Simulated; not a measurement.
**C3H12GaN (charge +1): geometry relaxation**

- system: C3H12GaN, charge +1, multiplicity 2
- method: HF/STO-3G, UHF

The geometry was optimised with HF/STO-3G. Figures and captions count atoms from 1; the log counts them from 0 in places.

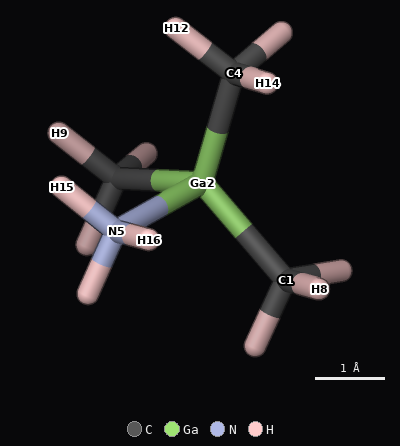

*The input geometry (stick view, seen at a tilt; atoms are numbered from 1 in the order of the input). Sticks mark near contacts.*

The input:
```yaml
basis:
  gaussian: {orbitals: STO-3G}
crystal:
  periodic: [false, false, false]
  atoms:
    - {symbol: C, position_ang: [-0.679697, 0.720049, -1.663957]}
    - {symbol: Ga, position_ang: [0.165060, -0.166203, -0.262148]}
    - {symbol: C, position_ang: [1.895492, 0.343209, 0.196340]}
    - {symbol: C, position_ang: [-0.397247, -1.887656, 0.167508]}
    - {symbol: "N", position_ang: [-0.787156, 0.792823, 1.250257]}
    - {symbol: H, position_ang: [-0.335182, 0.378981, -2.630961]}
    - {symbol: H, position_ang: [-0.516247, 1.791374, -1.664147]}
    - {symbol: H, position_ang: [-1.754910, 0.585470, -1.680125]}
    - {symbol: H, position_ang: [2.202846, 0.007272, 1.179771]}
    - {symbol: H, position_ang: [2.634262, -0.056569, -0.485212]}
    - {symbol: H, position_ang: [2.050843, 1.415713, 0.188850]}
    - {symbol: H, position_ang: [-0.081393, -2.217016, 1.150470]}
    - {symbol: H, position_ang: [-0.010169, -2.628329, -0.519291]}
    - {symbol: H, position_ang: [-1.473480, -2.012997, 0.145879]}
    - {symbol: H, position_ang: [-0.481236, 0.462917, 2.177211]}
    - {symbol: H, position_ang: [-1.808493, 0.661064, 1.215924]}
    - {symbol: H, position_ang: [-0.623281, 1.809947, 1.233651]}
total_charge: 1
magnetization: {spin_polarized: true, initial_magnetization: 1}
hamiltonian: {xc: hf}
relax: {}
```

Hardware: 1 thread of Intel Xeon (Granite Rapids), 32 GiB of memory available, shared host.

Command:
```bash
dft run input.yaml --threads 1 --pin off --max-ram 3480MiB --events-out events.jsonl --progress --plain --runs-dir runs
```

Log:
```
The last accepted step is kept in runs//last_step.txt (removed where the run ends without a failure and the disk answers)
Functional definition: HF
  name "HF"
  exchange = exact_x
  correlation = 0
674 factors; integrals over basis functions are off by at most 2.5e-5 eV
mean field evaluation 1: about -56428.9269 eV, gradient 2.1e1 eV
mean field evaluation 2: about -56429.0460 eV, gradient 2.1e1 eV
mean field evaluation 4: about -56432.2607 eV, gradient 3.2e0 eV
mean field evaluation 8: about -56432.5055 eV, gradient 4.2e-2 eV
mean field evaluation 16: about -56432.5056 eV, gradient 5.9e-5 eV
mean field evaluation 32: about -56432.5056 eV, gradient 2.8e-3 eV
mean field evaluation 64: about -56432.4242 eV, gradient 1.7e-1 eV
mean field evaluation 96: about -56432.2945 eV, gradient 7.2e-2 eV
mean field evaluation 128: about -56432.5031 eV, gradient 8.6e-2 eV
mean field evaluation 160: about -56432.5056 eV, gradient 3.5e-3 eV
mean field evaluation 192: about -56432.4232 eV, gradient 1.8e-1 eV
mean field evaluation 224: about -56432.2892 eV, gradient 7.0e-1 eV
mean field -56432.50559518 eV, -2073.8563292968 hartree, gradient 1.9e-10 eV, S^2 0.751004; 4 other end points of the search recorded, 0 dependent functions left out
the calculation of the forces begins
reference -56432.50559518 eV, -2073.8563292968 hartree; 34, 33 occupied and 16, 17 virtual orbitals, 674 factors
relax step   1: F+E_penalty+E_count = -56432.50559518 eV  Δ(F+E_penalty+E_count) = +0.000e0 eV  max|allowed force component| = 2.757e0 eV/Å  Δτ_max = 0.0000 Å  (716 SCF iters, accepted)
these checks for a lower state are left out or cut short: starts, cluster_reference, orbital_swaps, neighbouring_geometries, increment
674 factors; integrals over basis functions are off by at most 2.7e-5 eV
mean field evaluation 256: about -56432.8978 eV, gradient 2.5e-5 eV
mean field -56432.89784639 eV, -2073.8707442629 hartree, gradient 6.9e-9 eV, S^2 0.750925; 0 other end points of the search recorded, 0 dependent functions left out
the calculation of the forces begins
reference -56432.89784639 eV, -2073.8707442629 hartree; 34, 33 occupied and 16, 17 virtual orbitals, 674 factors
relax step   2: F+E_penalty+E_count = -56432.89784639 eV  Δ(F+E_penalty+E_count) = -3.923e-1 eV  max|allowed force component| = 1.069e0 eV/Å  Δτ_max = 0.1750 Å  (124 SCF iters, accepted)
these checks for a lower state are left out or cut short: starts, cluster_reference, orbital_swaps, neighbouring_geometries, increment
674 factors; integrals over basis functions are off by at most 2.9e-5 eV
mean field -56432.98658007 eV, -2073.8740051655 hartree, gradient 9.4e-9 eV, S^2 0.750791; 0 other end points of the search recorded, 0 dependent functions left out
the calculation of the forces begins
reference -56432.98658007 eV, -2073.8740051655 hartree; 34, 33 occupied and 16, 17 virtual orbitals, 674 factors
relax step   3: F+E_penalty+E_count = -56432.98658007 eV  Δ(F+E_penalty+E_count) = -8.873e-2 eV  max|allowed force component| = 3.132e-1 eV/Å  Δτ_max = 0.0705 Å  (146 SCF iters, accepted)
these checks for a lower state are left out or cut short: starts, cluster_reference, orbital_swaps, neighbouring_geometries, increment
674 factors; integrals over basis functions are off by at most 2.9e-5 eV
mean field evaluation 288: about -56432.9970 eV, gradient 9.0e-7 eV
mean field -56432.99702561 eV, -2073.8743890318 hartree, gradient 2.5e-9 eV, S^2 0.750802; 0 other end points of the search recorded, 0 dependent functions left out
the calculation of the forces begins
reference -56432.99702561 eV, -2073.8743890318 hartree; 34, 33 occupied and 16, 17 virtual orbitals, 674 factors
relax step   4: F+E_penalty+E_count = -56432.99702561 eV  Δ(F+E_penalty+E_count) = -1.045e-2 eV  max|allowed force component| = 9.107e-2 eV/Å  Δτ_max = 0.0210 Å  (128 SCF iters, accepted)
these checks for a lower state are left out or cut short: starts, cluster_reference, orbital_swaps, neighbouring_geometries, increment
674 factors; integrals over basis functions are off by at most 2.9e-5 eV
mean field -56432.99760144 eV, -2073.8744101931 hartree, gradient 1.8e-9 eV, S^2 0.750789; 0 other end points of the search recorded, 0 dependent functions left out
the calculation of the forces begins
reference -56432.99760144 eV, -2073.8744101931 hartree; 34, 33 occupied and 16, 17 virtual orbitals, 674 factors
relax step   5: F+E_penalty+E_count = -56432.99760144 eV  Δ(F+E_penalty+E_count) = -5.758e-4 eV  max|allowed force component| = 3.273e-2 eV/Å  Δτ_max = 0.0163 Å  (144 SCF iters, accepted)
these checks for a lower state are left out or cut short: starts, cluster_reference, orbital_swaps, neighbouring_geometries, increment
674 factors; integrals over basis functions are off by at most 2.9e-5 eV
mean field evaluation 320: about -56432.9977 eV, gradient 5.0e-9 eV
mean field -56432.99765548 eV, -2073.8744121792 hartree, gradient 5.0e-9 eV, S^2 0.750791; 0 other end points of the search recorded, 0 dependent functions left out
the calculation of the forces begins
reference -56432.99765548 eV, -2073.8744121792 hartree; 34, 33 occupied and 16, 17 virtual orbitals, 674 factors
relax step   6: F+E_penalty+E_count = -56432.99765548 eV  Δ(F+E_penalty+E_count) = -5.404e-5 eV  max|allowed force component| = 2.699e-2 eV/Å  Δτ_max = 0.0025 Å  (137 SCF iters, accepted)
these checks for a lower state are left out or cut short: starts, cluster_reference, orbital_swaps, neighbouring_geometries, increment
674 factors; integrals over basis functions are off by at most 2.9e-5 eV
mean field -56432.99771071 eV, -2073.8744142088 hartree, gradient 2.1e-9 eV, S^2 0.750795; 0 other end points of the search recorded, 0 dependent functions left out
the calculation of the forces begins
reference -56432.99771071 eV, -2073.8744142088 hartree; 34, 33 occupied and 16, 17 virtual orbitals, 674 factors
relax step   7: F+E_penalty+E_count = -56432.99771071 eV  Δ(F+E_penalty+E_count) = -5.523e-5 eV  max|allowed force component| = 5.529e-3 eV/Å  Δτ_max = 0.0026 Å  (137 SCF iters, accepted)
674 factors; integrals over basis functions are off by at most 2.9e-5 eV
mean field evaluation 352: about -56432.9965 eV, gradient 1.2e-2 eV
mean field evaluation 384: about -56432.9927 eV, gradient 2.4e-3 eV
mean field evaluation 416: about -56432.9368 eV, gradient 1.3e-1 eV
mean field evaluation 448: about -56432.9927 eV, gradient 1.4e-6 eV
mean field evaluation 480: about -56432.9874 eV, gradient 7.8e-2 eV
```

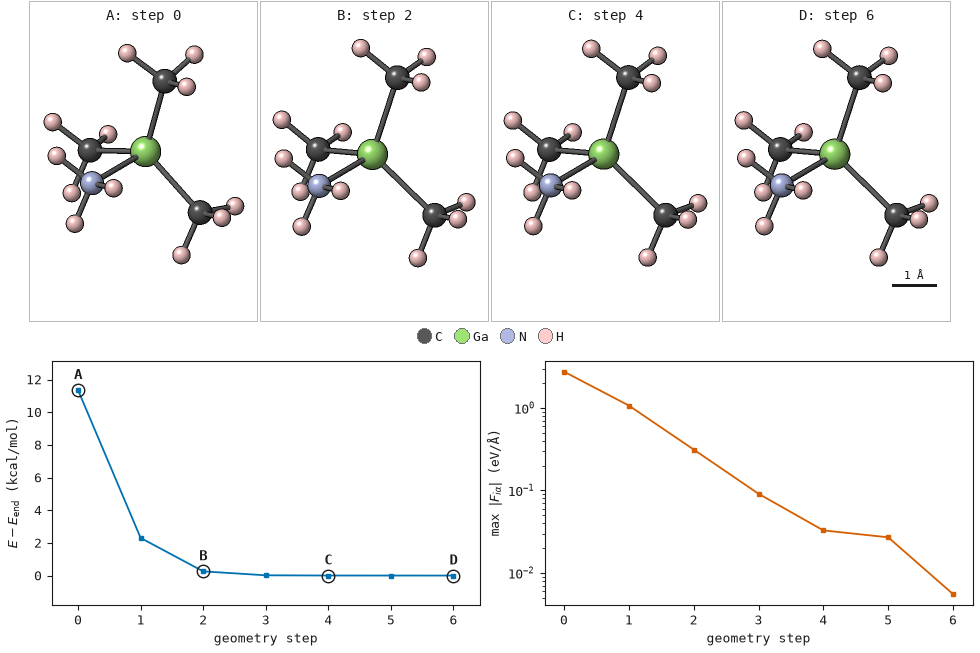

*Frames of the relaxation (ball-and-stick view, seen at a tilt) above the curves, on which the letters mark them (the first geometry is step 0 here and step 1 in the log).*

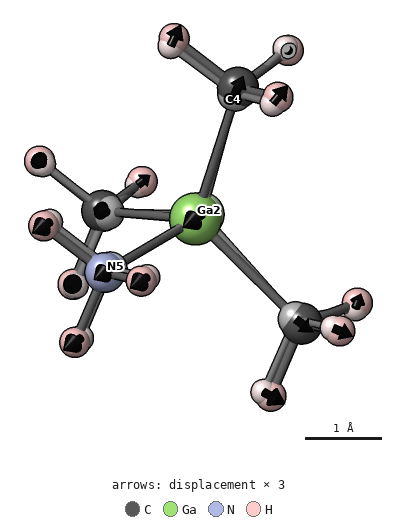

*Start (faint) and end (solid) with the displacements as black arrows, magnified 3 times (ball-and-stick view, seen at a tilt). The two geometries are laid on each other by the best rigid fit.*

The largest move after the best rigid fit is that of Ga2, 0.14 Å. Largest moves by element: Ga 0.14 Å, H 0.13 Å, N 0.12 Å, C 0.10 Å. Distances before and after: C1–Ga2 1.861 → 1.980 Å, Ga2–N5 2.028 → 2.008 Å, N5–H15 1.030 → 1.034 Å. Among the angles that change: C1–Ga2–N5 97.1° → 101.7°, C1–Ga2–C4 118.5° → 115.3°, C3–Ga2–C4 118.5° → 115.4°. The energy falls by 11.3 kcal/mol in 6 geometry steps. Largest force component: 2.8 eV/Å at the start, 0.0055 eV/Å at the end. (Atoms are counted from 1 in the order of the input.)

```
mean field -56432.99771071 eV, -2073.8744142088 hartree, gradient 8.1e-6 eV, S^2 0.750795; 5 other end points of the search recorded, 0 dependent functions left out
the calculation of the forces begins
reference -56432.99771071 eV, -2073.8744142088 hartree; 34, 33 occupied and 16, 17 virtual orbitals, 674 factors
Total energy: -56432.99771071 eV, -2073.8744142088 hartree
Atom 0 at    -0.725428     0.749992    -1.749411 Å, force     0.002960     0.001715    -0.005529 eV/Å
Atom 1 at     0.102549    -0.089624    -0.159288 Å, force    -0.003548     0.001172     0.004728 eV/Å
Atom 2 at     1.995122     0.352716     0.216041 Å, force     0.004929     0.001039    -0.004120 eV/Å
Atom 3 at    -0.408113    -1.977372     0.163240 Å, force     0.000137    -0.003054    -0.000729 eV/Å
Atom 4 at    -0.840977     0.857602     1.338393 Å, force    -0.000551     0.000567     0.000739 eV/Å
Atom 5 at    -0.308968     0.310847    -2.646433 Å, force    -0.001111     0.000467     0.002212 eV/Å
Atom 6 at    -0.530834     1.813767    -1.780585 Å, force    -0.001023    -0.000424     0.000055 eV/Å
Atom 7 at    -1.795448     0.592098    -1.769629 Å, force     0.000285    -0.001370     0.002207 eV/Å
Atom 8 at     2.301260    -0.007405     1.189126 Å, force    -0.002474    -0.000852     0.000273 eV/Å
Atom 9 at     2.628509    -0.116825    -0.525096 Å, force    -0.001609     0.000647     0.001753 eV/Å
Atom 10 at     2.167628     1.419795     0.170763 Å, force     0.000102    -0.000566     0.000788 eV/Å
Atom 11 at    -0.064300    -2.322027     1.129222 Å, force    -0.000489     0.000210    -0.001626 eV/Å
Atom 12 at     0.045079    -2.606185    -0.591940 Å, force    -0.001478     0.002896     0.002717 eV/Å
Atom 13 at    -1.479676    -2.113929     0.106547 Å, force     0.001694     0.000076     0.000021 eV/Å
Atom 14 at    -0.536515     0.530501     2.271375 Å, force     0.000514    -0.000215    -0.001798 eV/Å
Atom 15 at    -1.866656     0.726108     1.309540 Å, force     0.001472    -0.000410    -0.001037 eV/Å
Atom 16 at    -0.683218     1.879991     1.328155 Å, force     0.000189    -0.001898    -0.000654 eV/Å
Dipole moment:    -0.519405     0.549559     0.831743 e Å
```

Trajectory as extended XYZ (Å, eV, eV/Å), 7 frames, from step=1 to step=7:
```
17
Properties=species:S:1:pos:R:3:forces:R:3 step=1 energy=-56432.50560
C    -0.6797    0.7200   -1.6640   -1.2036   1.0147  -2.3372
Ga    0.1651   -0.1662   -0.2621   -0.7962   1.1833   1.3686
C     1.8955    0.3432    0.1963    2.7328   0.4448   0.5018
C    -0.3972   -1.8877    0.1675   -0.6932  -2.7566   0.3840
N    -0.7872    0.7928    1.2503    0.0559  -0.0520  -0.0879
H    -0.3352    0.3790   -2.6310    0.0553  -0.0599   0.0277
H    -0.5162    1.7914   -1.6641    0.1849  -0.1354   0.2251
H    -1.7549    0.5855   -1.6801    0.1251  -0.1468   0.1596
H     2.2028    0.0073    1.1798   -0.2164  -0.0976  -0.0840
H     2.6343   -0.0566   -0.4852   -0.0540  -0.0442  -0.0513
H     2.0508    1.4157    0.1888   -0.2893  -0.0653  -0.1173
H    -0.0814   -2.2170    1.1505    0.1326   0.2472  -0.0929
H    -0.0102   -2.6283   -0.5193    0.0399   0.0471  -0.0460
H    -1.4735   -2.0130    0.1459    0.0951   0.2485  -0.1193
H    -0.4812    0.4629    2.1772    0.0179  -0.0197   0.1819
H    -1.8085    0.6611    1.2159   -0.1791   0.0094   0.0389
H    -0.6233    1.8099    1.2337   -0.0078   0.1824   0.0484
17
Properties=species:S:1:pos:R:3:forces:R:3 step=2 energy=-56432.89785
C    -0.6954    0.7090   -1.7255   -0.5097   0.6433  -0.8245
Ga    0.0973   -0.0787   -0.1493   -0.0458  -0.0941   0.0351
C     1.9565    0.3226    0.1898    1.0437   0.4117   0.3018
C    -0.3819   -1.9312    0.1355   -0.3750  -1.0693   0.3102
N    -0.8604    0.8801    1.3702    0.2449  -0.2297  -0.3850
H    -0.2891    0.3008   -2.6468    0.1009  -0.0975   0.3604
H    -0.5165    1.7758   -1.7566   -0.0325   0.0140  -0.0237
H    -1.7654    0.5549   -1.7673    0.0011  -0.0111   0.0651
H     2.2827   -0.0348    1.1574   -0.0605  -0.0011   0.0182
H     2.6217   -0.1242   -0.5441   -0.3848  -0.0269   0.0085
H     2.1349    1.3894    0.1573    0.0311   0.0049   0.0240
H    -0.0452   -2.2865    1.1003   -0.0195   0.0126   0.0100
H     0.0553   -2.5956   -0.6053    0.0373   0.3972   0.0297
H    -1.4523   -2.0800    0.0848   -0.0013   0.0157   0.0225
H    -0.5559    0.5497    2.3008    0.0253  -0.0253   0.0577
H    -1.8847    0.7474    1.3382   -0.0661  -0.0119  -0.0088
H    -0.7016    1.9013    1.3607    0.0109   0.0675  -0.0012
17
Properties=species:S:1:pos:R:3:forces:R:3 step=3 energy=-56432.98658
C    -0.7309    0.7513   -1.7477    0.1594  -0.1625  -0.2707
Ga    0.0993   -0.0827   -0.1529   -0.1965   0.2078   0.3132
C     1.9957    0.3536    0.2218    0.1754  -0.1638  -0.2571
C    -0.4099   -1.9749    0.1660    0.1774  -0.1717  -0.2815
N    -0.8475    0.8712    1.3506    0.0315  -0.0569  -0.0559
H    -0.2901    0.2961   -2.6302   -0.1181   0.1253   0.0935
H    -0.5498    1.8169   -1.8033    0.0500  -0.0286   0.0881
H    -1.7982    0.5806   -1.7906   -0.0016  -0.0383   0.0681
H     2.3196   -0.0192    1.1842   -0.0710  -0.0287   0.0174
H     2.6055   -0.1265   -0.5383   -0.0283   0.1118   0.1572
H     2.1950    1.4165    0.1792   -0.1008  -0.0052  -0.0223
H    -0.0634   -2.3431    1.1222    0.0318   0.0875   0.0179
H     0.0581   -2.5797   -0.6062   -0.1154   0.0426   0.1690
H    -1.4779   -2.1340    0.1009   -0.0108   0.0917  -0.0114
H    -0.5428    0.5410    2.2832   -0.0190   0.0210  -0.0325
H    -1.8736    0.7386    1.3194    0.0399   0.0125   0.0108
H    -0.6891    1.8942    1.3416   -0.0040  -0.0444  -0.0037
17
Properties=species:S:1:pos:R:3:forces:R:3 step=4 energy=-56432.99703
C    -0.7253    0.7470   -1.7491    0.0121  -0.0120  -0.0911
Ga    0.1004   -0.0852   -0.1550   -0.0237   0.0316   0.0394
C     1.9945    0.3502    0.2156    0.0792  -0.0218  -0.0419
C    -0.4067   -1.9738    0.1617    0.0273  -0.0815  -0.0542
N    -0.8447    0.8646    1.3452    0.0325  -0.0344  -0.0522
H    -0.2994    0.3071   -2.6435   -0.0321   0.0356   0.0678
H    -0.5406    1.8127   -1.7849    0.0050  -0.0177   0.0131
H    -1.7938    0.5793   -1.7759    0.0046   0.0004   0.0049
H     2.3042   -0.0181    1.1846   -0.0062   0.0016  -0.0028
H     2.6226   -0.1194   -0.5325   -0.0468   0.0375   0.0564
H     2.1746    1.4166    0.1763   -0.0168  -0.0138  -0.0029
H    -0.0618   -2.3243    1.1253   -0.0014   0.0124  -0.0063
H     0.0501   -2.5974   -0.5985   -0.0396   0.0492   0.0652
H    -1.4776   -2.1154    0.1032    0.0080   0.0102   0.0011
H    -0.5403    0.5360    2.2779   -0.0070   0.0074  -0.0064
H    -1.8705    0.7332    1.3148    0.0094   0.0050   0.0057
H    -0.6855    1.8869    1.3348   -0.0045  -0.0097   0.0041
17
Properties=species:S:1:pos:R:3:forces:R:3 step=5 energy=-56432.99760
C    -0.7229    0.7509   -1.7497   -0.0046  -0.0123  -0.0039
Ga    0.1014   -0.0913   -0.1581    0.0171   0.0327  -0.0153
C     1.9948    0.3539    0.2136    0.0030  -0.0135   0.0018
C    -0.4091   -1.9790    0.1645    0.0031  -0.0091  -0.0081
N    -0.8423    0.8564    1.3399   -0.0030   0.0182   0.0086
H    -0.3064    0.3113   -2.6469   -0.0056   0.0024   0.0172
H    -0.5264    1.8145   -1.7806   -0.0010  -0.0061   0.0061
H    -1.7931    0.5946   -1.7703    0.0000   0.0036  -0.0064
H     2.3018   -0.0052    1.1868    0.0058   0.0028  -0.0013
H     2.6282   -0.1157   -0.5279   -0.0143   0.0039   0.0104
H     2.1663    1.4212    0.1671   -0.0060  -0.0049   0.0018
H    -0.0654   -2.3232    1.1308   -0.0027  -0.0011  -0.0066
H     0.0446   -2.6077   -0.5909   -0.0090   0.0095   0.0149
H    -1.4808   -2.1153    0.1075    0.0065  -0.0027   0.0006
H    -0.5382    0.5298    2.2734    0.0004   0.0007  -0.0134
H    -1.8683    0.7256    1.3115    0.0122  -0.0013  -0.0047
H    -0.6842    1.8791    1.3294   -0.0019  -0.0228  -0.0019
17
Properties=species:S:1:pos:R:3:forces:R:3 step=6 energy=-56432.99765
C    -0.7245    0.7507   -1.7497    0.0043   0.0000  -0.0035
Ga    0.1022   -0.0895   -0.1588   -0.0087  -0.0270   0.0053
C     1.9952    0.3535    0.2152    0.0024  -0.0001  -0.0045
C    -0.4086   -1.9791    0.1637    0.0065   0.0072  -0.0079
N    -0.8415    0.8576    1.3391   -0.0011   0.0140   0.0049
H    -0.3087    0.3108   -2.6468   -0.0038   0.0017   0.0100
H    -0.5283    1.8142   -1.7810   -0.0030  -0.0033  -0.0002
H    -1.7948    0.5942   -1.7695    0.0001   0.0003  -0.0012
H     2.3013   -0.0055    1.1887    0.0010   0.0005  -0.0001
H     2.6288   -0.1167   -0.5257   -0.0081   0.0025   0.0065
H     2.1672    1.4207    0.1686    0.0006  -0.0037   0.0021
H    -0.0649   -2.3244    1.1296    0.0001   0.0073  -0.0055
H     0.0450   -2.6075   -0.5919   -0.0039   0.0097   0.0078
H    -1.4802   -2.1164    0.1068    0.0065   0.0069  -0.0007
H    -0.5373    0.5308    2.2724    0.0008  -0.0005  -0.0089
H    -1.8674    0.7265    1.3106    0.0078  -0.0017  -0.0038
H    -0.6836    1.8801    1.3287   -0.0017  -0.0138  -0.0004
17
Properties=species:S:1:pos:R:3:forces:R:3 step=7 energy=-56432.99771
C    -0.7254    0.7500   -1.7494    0.0030   0.0017  -0.0055
Ga    0.1025   -0.0896   -0.1593   -0.0035   0.0012   0.0047
C     1.9951    0.3527    0.2160    0.0049   0.0010  -0.0041
C    -0.4081   -1.9774    0.1632    0.0001  -0.0031  -0.0007
N    -0.8410    0.8576    1.3384   -0.0006   0.0006   0.0007
H    -0.3090    0.3108   -2.6464   -0.0011   0.0005   0.0022
H    -0.5308    1.8138   -1.7806   -0.0010  -0.0004   0.0001
H    -1.7954    0.5921   -1.7696    0.0003  -0.0014   0.0022
H     2.3013   -0.0074    1.1891   -0.0025  -0.0009   0.0003
H     2.6285   -0.1168   -0.5251   -0.0016   0.0006   0.0018
H     2.1676    1.4198    0.1708    0.0001  -0.0006   0.0008
H    -0.0643   -2.3220    1.1292   -0.0005   0.0002  -0.0016
H     0.0451   -2.6062   -0.5919   -0.0015   0.0029   0.0027
H    -1.4797   -2.1139    0.1065    0.0017   0.0001   0.0000
H    -0.5365    0.5305    2.2714    0.0005  -0.0002  -0.0018
H    -1.8667    0.7261    1.3095    0.0015  -0.0004  -0.0010
H    -0.6832    1.8800    1.3282    0.0002  -0.0019  -0.0007
```

Results in brief:

| quantity | value |
| --- | --- |
| outcome | converged |
| total energy | −2073.874414 hartree |
| basis functions | 50 |
| largest force | 0.007 eV/Å |
| ⟨S²⟩ | 0.751 |
| SCF solution under orbital rotations | stable |
| wall time | 30 s |
| peak memory | 0.22 GiB |
